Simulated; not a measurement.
**Run report: W$_{3}$Si, single-point calculation**

System: W$_{3}$Si (I4/mmm, 4 atoms in the cell).
Method: DFT, PBE, dispersion d3bjatm, plane waves, PAW, no spin polarisation.

The structure was built on a prototype by a generator; it need not be a known phase. Figures and captions count atoms from 1; the log counts them from 0 in places.

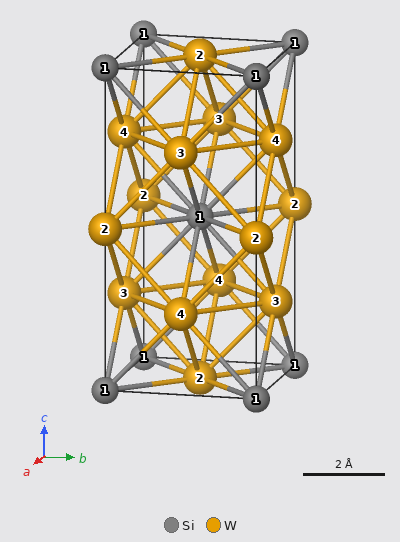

*The structure as given in the input (ball-and-stick view of the cell 2 times as large as that of the calculation, set on its symmetry axes, seen slightly off an axis; atoms are numbered from 1 in the order of the input).*

### Input file
```yaml
crystal:
  lattice:
    - [-1.934909004, 1.934909004, 4.1038346127]
    - [1.934909004, -1.934909004, 4.1038346127]
    - [1.934909004, 1.934909004, -4.1038346127]
  atoms:
    - { symbol: Si, position: [0.0, 0.0, 0.0] }
    - { symbol: W, position: [0.5, 0.5, 0.0] }
    - { symbol: W, position: [0.25, 0.75, 0.5] }
    - { symbol: W, position: [0.75, 0.25, 0.5] }
basis:
  ecutwfc: 420
kpoints:
  mp_grid: { grid: [16, 16, 16] }
hamiltonian:
  xc: pbe
  dispersion: d3bjatm
scf:
  occupations: { method: gaussian, width: 0.1 }
  mixing: { algorithm: msr1, beta: 0.2 }
output:
  forces: true
  eigenvalues: true
  stress: true
```

Launched with:
```bash
dft run input.yaml --threads 1 --pin off --max-ram 2560MiB --backend cpu --events-out ev --progress --plain --runs-dir out
```

### What the program printed
```
Engine: dft, x86_64-unknown-linux-gnu
Pseudopotentials: kind: paw
Pseudopotential: Si, paw, valence charge 4, recommended cutoff 420 eV (normal), Si.paw
Pseudopotential: W, paw, valence charge 14, recommended cutoff 420 eV (normal), W.paw
Functional definition: PBE
  parameter kappa = 0.804
  parameter beta = 0.06672455060314922
  exchange = pbe_x(kappa = kappa, mu = beta*pi^2/3)
  correlation = pbe_c(beta = beta)
Crystal: 4 atoms, lattice volume = 61.457 Å³
Basis set: ecut = 420 eV, 1185 PW (Γ), exchange–correlation on 72×72×72 points (8 copies of the dense FFT grid, shifted against one another)
Bands: 28, of which v1, the nominal top of the filled ones, is band 23 counted from 1 (22 counted from 0)
Symmetry: 16 space group operations
Space group: I4/mmm (ITA 139), of the structure as read, at distance tolerance 3.9e-5 Å
k-points: 349 of 4096
Non-local potential: Si, projectors of the file, l = 0: 2, l = 1: 2, l = 2: 2
Non-local potential: W, projectors of the file, l = 0: 3, l = 1: 2, l = 2: 2, l = 3: 1
PAW form: soft (Blöchl's): semilocal exchange-correlation on the pseudo side does not see the compensation charge
PAW one-centre angular grid: Si, 110 points (default); XC on 64 Gauss nodes
PAW one-centre angular grid: W, 590 points (default); XC on 64 Gauss nodes
Initial density: superposition of atomic densities (neutral atoms: chi_scale 0, normalization atom), corrected by the library's trained network
Initial wavefunctions: pseudopotential atomic-orbital guess
Functional: x = pbe(κ = 0.804, μ = 0.2195149727645171), c = pbe(β = 0.06672455060314922)
SCF iter   1: F=—  HF=-31791.675599 eV  |F-HF|=—  |Δ(HF+E_count)|=         —  Δρ=5.90e-3  dr2=1.65e-2  ethr=1.77e-3  ⟨swp⟩=5.1  Hψ=41884  notcnv=0
preconditioner: auto → Kerker (q_TF=auto, 2.600 Å⁻¹)  [metal: Δε(μ)=0.004 eV  Ē_g=5.386 eV  σ=0.100 eV  W_gap=0.02  n_scr=14 (ndim 8)  ℏωp=22.2 eV  f_vac=0.000  D(μ)=2.76/eV (n_scr^D=30)]
SCF iter   2: F=—  HF=-31791.674463 eV  |F-HF|=—  |Δ(HF+E_count)|=   1.14e-3  Δρ=4.74e-3  dr2=9.12e-3  ethr=3.59e-5  ⟨swp⟩=1.0  Hψ=12564  notcnv=0
SCF iter   3: F=—  HF=-31791.673447 eV  |F-HF|=—  |Δ(HF+E_count)|=   1.02e-3  Δρ=1.33e-3  dr2=8.48e-4  ethr=1.98e-5  ⟨swp⟩=1.7  Hψ=10462  notcnv=0
SCF iter   4: F=—  HF=-31791.673347 eV  |F-HF|=—  |Δ(HF+E_count)|=   9.99e-5  Δρ=2.75e-4  dr2=4.24e-5  ethr=1.84e-6  ⟨swp⟩=2.4  Hψ=12815  notcnv=0
SCF iter   5: F=—  HF=-31791.673339 eV  |F-HF|=—  |Δ(HF+E_count)|=   8.10e-6  Δρ=5.01e-5  dr2=1.05e-6  ethr=9.22e-8  ⟨swp⟩=2.0  Hψ=13284  notcnv=0
SCF iter   6: F=-31791.673339 eV  HF=-31791.673339 eV  |F-HF|=1.22e-8  |Δ(HF+E_count)|=   7.25e-8  Δρ=1.08e-5  dr2=5.66e-8  ethr=2.17e-10  ⟨swp⟩=7.1  Hψ=40853  notcnv=0
SCF 1 converged in 6 iterations: F = -31791.673339 eV  dr2 = 5.66e-8
  greatest PAW one-centre occupation: 1.000 electrons in one spin orbital (limit 2), on the W atom at site 3 (counted from 0), in its partial waves of l = 0
SCF converged after 6 iterations
Free energy (F): -31791.673339 eV
Harris-Foulkes:  -31791.673339 eV  (|F-HF|=1.22e-8)
Internal energy: -31791.659451 eV  (E = F + TS)
E sigma→0 (E₀):  -31791.666395 eV
Entropy (-TS):   -0.013887 eV (-3.472 meV/atom)
Fermi energy:    20.073747 eV
--- Per-component energies (eV) ---
  E_band       = -291.896647
  E_kinetic    = 1395.396540
  E_local      = -2264.045228  (includes V_loc(G=0)·N_el)
  E_nonlocal   = 27.439262
  E_hartree    = 846.201303
  E_xc         = -857.109356
  E_vxc        = -764.782912  (∫ρ·V_xc dr)
  E_paw        = -26200.850764  (= ΣΔE_a)
  E_vpaw       = -378.307228  (= ΣTr[D̂ρ^β])
  E_aug_tail   = -0.000170  (compensation charges beyond the density's cutoff)
  E_ewald      = -4736.416982
  E_disp       = -2.274057  (pairwise vdW)
  E_smearing   = -0.013887  (= −TS)
  E_closure    = -0.000000  (closes the sum)
  Σ components = -31791.673339   (vs F -31791.673339, Δ=0.00e0)
--- Forces (eV/Å), atoms counted from 1 ---
  atom   1  Si    -0.00000000     0.00000000    -0.00000000
  atom   2  W      0.00000000     0.00000000    -0.00000000
  atom   3  W     -0.00000000     0.00000000     0.00000000
  atom   4  W      0.00000000     0.00000000     0.00000000
  max |Σ_I F_I| component: 4.34e-18 eV/Å
--- Stress (GPa, compression-positive) ---
       -5.484559      -0.000000       0.000000
       -0.000000      -5.484559       0.000000
        0.000000       0.000000      -5.407684
  P = ⅓ Tr σ = -5.4589 GPa (-54.589 kbar)
--- Band table (eV; the first three rows and the last of 349) ---
  k-point 0: bands = ["-53.9291", "-53.7876", "-53.7378", "-18.6038", "-18.5342", "-18.5342", "-18.1158", "-18.1158", "-18.0524", "-17.6813", "-17.6813", "-17.6606", "8.4902", "14.0312", "14.4700", "15.7287", "16.0480", "16.0480", "17.3917", "18.4657", "18.4657", "19.3082", "20.1547", "20.3483", "20.9906", "22.0412", "22.0412", "23.5782"]
  k-point 1: bands = ["-53.9263", "-53.7899", "-53.7382", "-18.6182", "-18.5175", "-18.5025", "-18.1606", "-18.1196", "-18.0115", "-17.7155", "-17.6786", "-17.6638", "8.5903", "14.1303", "14.5529", "15.5438", "16.0462", "16.0759", "17.4618", "18.3153", "18.4283", "19.1279", "20.3022", "20.4220", "20.9965", "22.0418", "22.2546", "23.1443"]
  k-point 2: bands = ["-53.9184", "-53.7964", "-53.7395", "-18.6489", "-18.4790", "-18.4116", "-18.2283", "-18.1336", "-17.9543", "-17.8090", "-17.6738", "-17.6714", "8.8810", "14.3553", "14.7909", "15.0202", "16.1528", "16.2369", "17.6742", "17.9025", "18.3165", "18.7296", "20.3212", "20.8667", "21.0411", "21.8575", "22.7184", "22.7647"]
  k-point 348: bands = ["-53.9090", "-53.7878", "-53.7582", "-18.6378", "-18.6378", "-18.2663", "-18.0394", "-18.0341", "-17.9479", "-17.9479", "-17.7394", "-17.7394", "10.1412", "12.2376", "14.1991", "15.3851", "15.7852", "15.7852", "16.2894", "18.3722", "18.7937", "18.7937", "19.1843", "20.8822", "21.9510", "21.9510", "23.7584", "23.7584"]
```

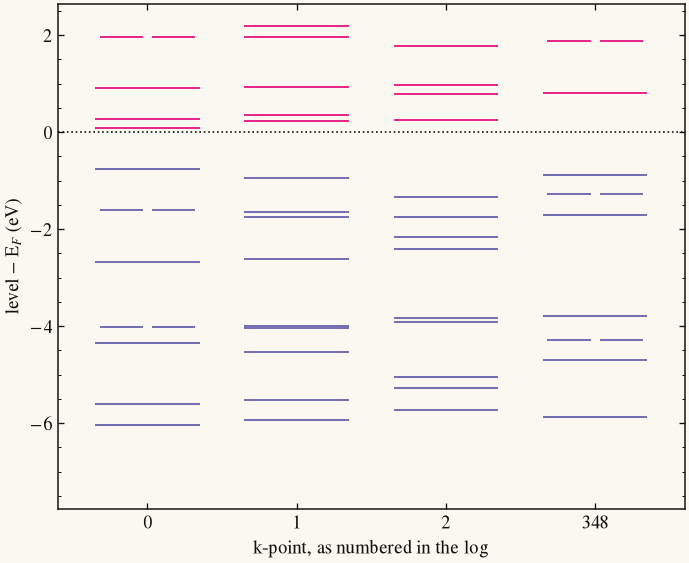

*Kohn–Sham levels near the Fermi level (dotted) at the few k-points that the log prints; levels within 0.02 eV of each other stand side by side.*

The system is metallic on the full mesh.

### Results in brief

| quantity | value |
| --- | --- |
| outcome | converged |
| space group (tolerance 0.01 Å) | I4/mmm (139) |
| electrons treated | 46 |
| free energy | −31791.6733 eV |
| Fermi energy | 20.074 eV |
| gap on the k-point mesh | none (metallic) |
| pressure | −5.46 GPa |
| largest force (length of the vector) | under 0.001 eV/Å |
| hardware | 1 thread of Intel Xeon @ 2.50GHz (Skylake/Cascade Lake), 192 GiB of memory available, shared host |
| wall time | 33 s |
| peak memory | 0.72 GiB |

### Notes

Settings chosen away from the usual ones: hamiltonian.dispersion set to d3bjatm; scf.mixing.algorithm set to msr1; scf.mixing.beta set to 0.2. Spin–orbit coupling is left out, which matters for W. The cell is under a tension of 5.5 GPa at this level, so it is not at its equilibrium volume.
